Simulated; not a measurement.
# 1T-VSe2 monolayer in a perpendicular field, part 3 of 3

What dipole does a perpendicular field induce in the 1T-VSe2 monolayer? A positive field points along +c.

Plane-wave DFT, PBE-D3(BJ), built-in PAW.

So far, work function, upper face (eV): step 3 (atoms held, field 0) 4.93.

### 4. Atoms held, field 0.1 V/Å

Contents of input.yaml:

```yaml
crystal:
  lattice:
    - [3.285412825, 0.0, 0.0]
    - [-1.6427064125, 2.8452509684, 0.0]
    - [0.0, 0.0, 21.177871804]
  atoms:
    - { symbol: Se, position: [0.6666666667, 0.3333333333, 0.4249718802], spin: -0.03 }
    - { symbol: V, position: [0.0, 0.0, 0.5], spin: 0.41 }
    - { symbol: Se, position: [0.3333333333, 0.6666666667, 0.5750281198], spin: -0.03 }
magnetization:
  spin_polarized: true
kpoints:
  mp_grid: { grid: [18, 18, 1] }
  band_path:
    path: [[0, 0, 0], [0.5, 0, 0], [0.33333333, 0.33333333, 0], [0, 0, 0]]
    npoints: 16
hamiltonian:
  xc: pbe
  dispersion: d3bj
scf:
  occupations: { method: fermi_dirac, width: 0.02585 }
  convergence: { dr2_threshold: 1.0e-10 }
efield:
  axis: 3
  dipole_correction: true
  ramp_position: 0.97
  ramp_width: 0.06
  amplitude: 0.1
output:
  write_potential: true
  write_density: true
  volumetric_format: npy
```

Launch:

```
dft run input.yaml --threads 2 --pin off --max-ram 3072MiB --backend cpu --events-out ev --progress --plain --runs-dir out
```

Numbers of over 12 decimals in the logs are rounded to 6 here.

The log of the run:

```text
[...]
Crystal: 3 atoms, lattice volume = 197.967 Å³
Basis set: ecut = 420 eV, 3971 PW (Γ)
Bands: 28, of which v1, the nominal top of the filled ones, is band 23 counted from 1 (22 counted from 0)
Symmetry: 6 space group operations
k-points: 37 of 324 (time reversal used)
[...]
Starting moments: Σ|m| = 0.47 μB on 3 of 3 sites
[...]
k-point 1 ↑: bands = [... 19 lower, -2.0945, -0.6299, -0.5605, -0.4792, 0.7815, 0.9351, 2.9763, 3.1772, ... 1 higher]
  k-point 2 ↑: bands = [... 19 lower, -1.8691, -1.1322, -0.7588, -0.5053, 0.6304, 1.0121, 2.4544, 3.0585, ... 1 higher]
  k-point 36 ↓: bands = [... 19 lower, -3.6187, -2.9116, -2.8918, 0.9459, 0.9471, 1.0562, 2.4569, 2.4584, ... 1 higher]
[key lines of the parts left out:]
SCF converged after 12 iterations
Magnetization: 0.5175 μB (22.7587 up, 22.2413 down)
Free energy (F): -13853.629641 eV
Fermi energy:    -0.161488 eV
Dipole field:    D = 0.025842 V/Å  (p = 0.028272 e·Å, saw-weighted, corrected)
```

Elapsed: 18 s, on 2 threads of Intel Xeon 6975P-C (Granite Rapids), shared host; peak memory 0.79 GiB; 35 s of CPU time.

The dipole is 0.0283 e·Å.

### 5. Single point, field -0.1 V/Å

Edit input.yaml of step 4 so:

```diff
@@ -27,3 +27,3 @@
   ramp_width: 0.06
-  amplitude: 0.1
+  amplitude: -0.1
 output:
```

The log of the run:

```text
[...]
Crystal: 3 atoms, lattice volume = 197.967 Å³
Basis set: ecut = 420 eV, 3971 PW (Γ)
Bands: 28, of which v1, the nominal top of the filled ones, is band 23 counted from 1 (22 counted from 0)
Symmetry: 6 space group operations
k-points: 37 of 324 (time reversal used)
[...]
Starting moments: Σ|m| = 0.47 μB on 3 of 3 sites
[...]
k-point 1 ↑: bands = [... 19 lower, -2.0945, -0.6299, -0.5605, -0.4792, 0.7815, 0.9351, 2.9763, 3.1772, ... 1 higher]
  k-point 2 ↑: bands = [... 19 lower, -1.8691, -1.1322, -0.7588, -0.5053, 0.6304, 1.0121, 2.4544, 3.0585, ... 1 higher]
  k-point 36 ↓: bands = [... 19 lower, -3.6187, -2.9116, -2.8918, 0.9459, 0.9471, 1.0562, 2.4569, 2.4584, ... 1 higher]
[key lines of the parts left out:]
SCF converged after 12 iterations
Magnetization: 0.5175 μB (22.7587 up, 22.2413 down)
Free energy (F): -13853.629641 eV
Fermi energy:    -0.161488 eV
Dipole field:    D = -0.025842 V/Å  (p = -0.028272 e·Å, saw-weighted, corrected)
```

Elapsed: 17 s, on 2 threads; peak memory 0.8 GiB; 34 s of CPU time.

The dipole is -0.0283 e·Å.

### 6. Response, atoms held

This step: plane-wave DFT, PBE-D3(BJ), built-in PAW; response to a field along the normal, atoms held.

The dipoles give the slope, and the difference of two potentials shows where the field is screened.

Numbers from this step:

```yaml
equivalent_conductor_thickness_p_eps_0ae: 5.473 Å
distance_between_the_outer_atoms: 3.178 Å
```

Dipole of the cell against applied field:

```tsv
applied field (V/Å)	dipole of the cell (e·Å)
-0.1000	-0.0283
0.0000	-7.9e-8
0.1000	0.0283
```

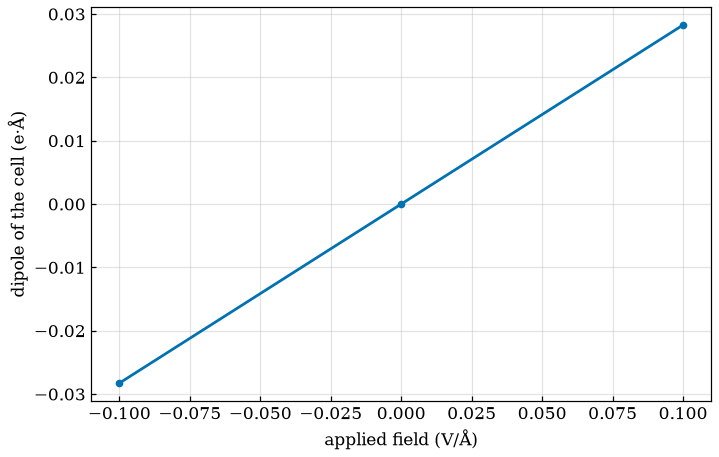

Dipole of the cell against applied field.

The total moment stays at 0.517 μB for applied field from -0.1 to 0.1 V/Å.

Local field over the applied field, running mean. From the potentials at -0.1 and 0.1 V/Å; running mean over 2.5 Å. The local field over applied field by z:

```tsv
z (Å)	local field over applied field
5	0.995
6	0.961
7	0.783
8	0.442
9	0.132
10	0.0392
11	0.0328
12	0.100
13	0.379
14	0.728
15	0.945
16	0.993
17	0.999
```

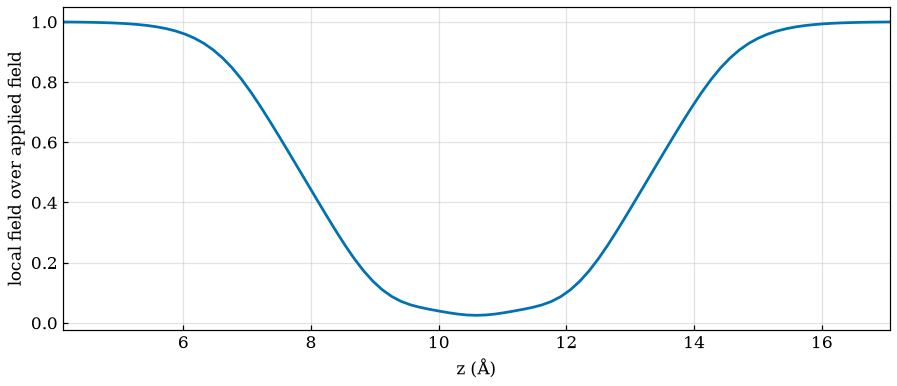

Local field over applied field against z.

Electrons, planar mean, per unit field. The induced electron density by z:

```tsv
z (Å)	induced electron density (e/Å³ per V/Å)
5	2.1e-5
6	1.8e-4
7	0.00126
8	0.00362
9	6.7e-4
10	-8.4e-4
11	8.2e-4
12	-6.9e-4
13	-0.00318
14	-0.00170
15	-2.6e-4
16	-3.2e-5
17	-3.3e-6
```

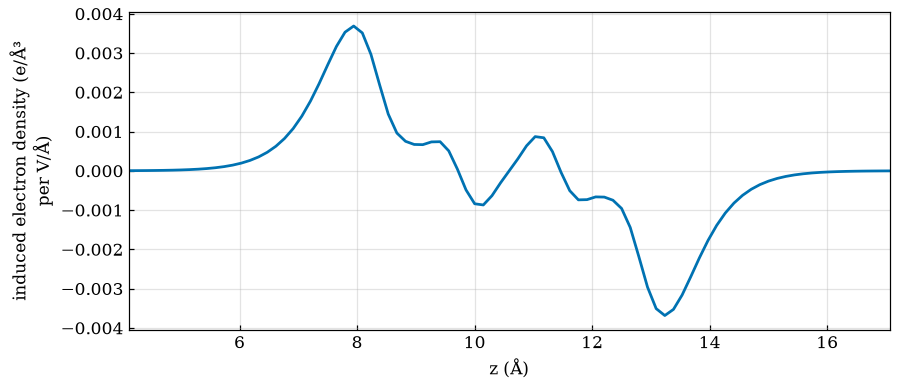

Induced electron density, plotted against z.

By hand: between -0.1 and 0.1 V/Å the dipole changes by 0.05654 e·Å, a slope of 0.2827 e·Å²/V. A perfect conductor of thickness t has p = ε₀AEt, so t = 180.95 × 0.2827 / 9.348 = 5.47 Å (e/ε₀ = 180.95 V·Å, A in Å²).

The induced dipole is that of a conductor 5.47 Å thick.

### 7. What came out

- gap without field: none
- work function, upper face: 4.93 eV
- equivalent conductor thickness, atoms held: 5.47 Å

**Reading.** The induced dipole equals that of a perfect conductor 5.47 Å thick, while the outer atoms lie 3.18 Å apart. There is no gap over 0.03 eV, with or without the field. For an open d or f shell that can be the fault of a semilocal functional without a Hubbard term. The magnetic order is the one reached from the typed start; other orders were not compared. Spin-orbit coupling is left out.

[Logs are printed without paths, hosts, clocks, repeated set-up lines and the standing remarks that a program may print on its own settings, such as how far it seeks lower states.]

[Hosts, paths, dates, database ids (printed as entryN), source tags and the programs' standing remarks are cut or masked in the printed files.]

[Maps of the electrostatic potential energy from the program leave out the sawtooth potential of an applied field or a dipole correction, so their vacuum need not be flat; planar profiles and work functions include it.]
